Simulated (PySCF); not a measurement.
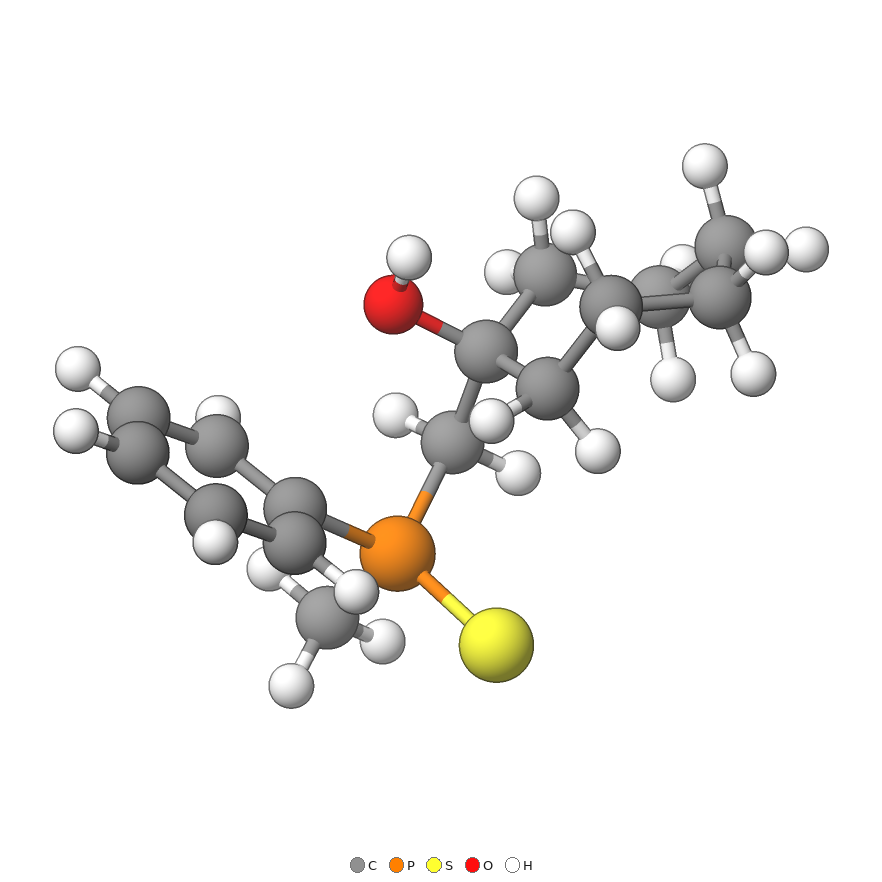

The geometry was computed by an optimisation with GFN2-xTB. No frequency run is at hand to confirm it as a minimum. Properties computed with KT3/pcSseg-1, gas phase (PySCF 2.14.0).

Predict the main results.

The species is C₁₅H₂₃OPS (`C[P@@](=S)(CC1(O)CCCCCC1)c1ccccc1`).
- dipole moment: 3.78 D
- HOMO energy (Kohn–Sham orbital): −5.09 eV
- LUMO energy (Kohn–Sham orbital): −1.59 eV
- HOMO–LUMO gap: 3.50 eV

The geometry is semi-empirical. Around P such bond lengths and angles can be off by a tenth of an ångström or more and by several degrees, and values that hang on the shape move with them.

Run time: the KT3/pcSseg-1 NMR shielding run behind this (41 atoms in its input) took 62 s on one thread of Arm Neoverse V1, with a peak memory of 0.62 GiB. The host was shared with other jobs, which can slow a run.
